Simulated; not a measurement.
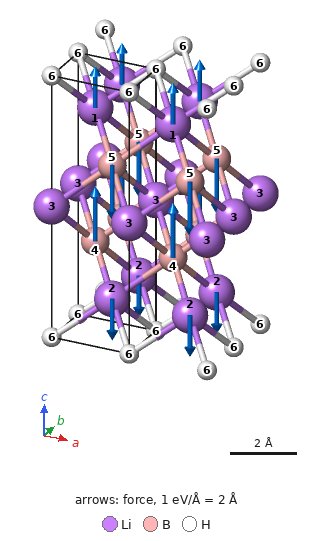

Starting geometry of solid Li3B2H (a generated structure, set up in P-3m1) (coarse preliminary run) with the computed forces as blue arrows. The picture is a ball-and-stick view of the cell of the calculation, repeated 2 × 2 × 1 with one cell outlined, seen slightly off an axis.

Method: DFT PBE, scalar-relativistic, plane waves, PAW.

The input:
```yaml
crystal:
  lattice:
    - [3.28983133, 0.0, 0.0]
    - [-1.64491567, 2.84907751, 0.0]
    - [0.0, 0.0, 8.12920321]
  atoms:
    - { symbol: Li, position: [0.33333333, 0.66666667, 0.84044572] }
    - { symbol: Li, position: [0.66666667, 0.33333333, 0.15955428] }
    - { symbol: Li, position: [0.0, 0.0, 0.5] }
    - { symbol: B, position: [0.33333333, 0.66666667, 0.32977714] }
    - { symbol: B, position: [0.66666667, 0.33333333, 0.67022286] }
    - { symbol: H, position: [0.0, 0.0, 0.0] }
basis:
  ecutwfc: 420
kpoints:
  mp_grid: { grid: [6, 6, 2] }
hamiltonian:
  xc: pbe
scf:
  occupations: { method: gaussian, width: 0.1 }
  lower_state_search: "off"
output:
  forces: true
  stress: true
  eigenvalues: true
relax:
  adjacent_minimum: "off"
  f_tol: 0.04
  max_steps: 70
  cell: { stress_tol: 0.4 }
```

Command:
```bash
dft run input.yaml --threads 1 --pin off --max-ram 2048MiB --backend cpu --events-out ev --progress --plain --runs-dir out
```

Question: Is this structure relaxed? If not, where do the atoms go?

Answer: It isn't relaxed: the largest force vector, on B atoms, is 0.86 eV/Å. The final displacements have little in common with the starting forces (cosine between the two patterns 0.21). Over 10 accepted moves (13 points after the start) the energy falls by 354 meV per atom. The largest force component goes from 0.86 to 0.014 eV/Å. Pressure: −4.75 GPa at the start and −0.19 GPa at the end. The line search rejected the trial step at point 7 of the run, counted from 0. At 2 points the geometry stayed and the basis and grid were re-selected for the new cell (energy shift of 1.6 meV per atom at most each time). The largest moves relative to the cell, 0.41 Å, are those of Li1 and Li2. Li2 goes along −c. Largest moves by element: Li 0.41 Å, B 0.19 Å. H stays in place. The drawn cell changes as follows: a = b 3.290 → 2.397 Å (−27.1 %), c 8.129 → 9.950 Å (+22.4 %); the volume changes by −35.0 %. Near-neighbour distances that change, for instance: Li1–Li1 3.290 → 2.397 Å, Li1–H6 2.300 → 1.820 Å, Li3–B4 2.350 → 2.334 Å, Li1–B5 2.350 → 2.361 Å. Among the angles between lasting bonds that change: B5–Li1–B5 88.8° → 61.0°, Li1–B5–Li1 88.8° → 61.0°, Li1–B5–Li3 91.2° → 118.6°. The space group stays P-3m1 (No. 164).

Limits of the set-up: the k-point mesh may be coarse for a cell with partly filled bands.

Cost: the PBE cell relaxation behind this (6 atoms in its input) took 18 s on one thread of Arm Neoverse V2, with a peak memory of 0.31 GiB. The host was shared, and the program was a development build.
